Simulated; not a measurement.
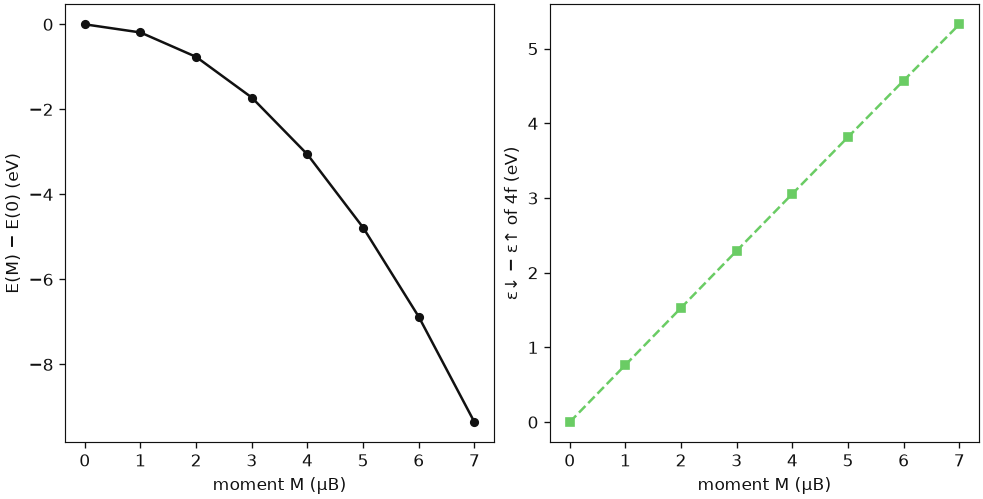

For Gd in [Xe] 4f7 5d1 6s2, the spin moment of the 4f shell is fixed at a series of values. Theory: scalar-relativistic Kohn-Sham, PBE, spin-polarised, spherical densities, finite nucleus (computed with the in-house radial solver). The plot shows the energy and the exchange splitting.

Q: Describe both curves.

A: The energy falls with the moment, to −9.36 eV at M = 7 μB, the largest moment run, in line with Hund's first rule (at fractional spins the functional's fractional-spin error adds to the fall). A fit E = −I M²/4 gives an exchange integral I of about 0.76 eV, and the exchange splitting grows nearly in proportion to M, to 5.33 eV (0.76 eV per μB).

Run times: 8 timed runs behind this needed 0.27 to 0.29 s of wall time each (median 0.29 s), on one thread (processor not recorded).
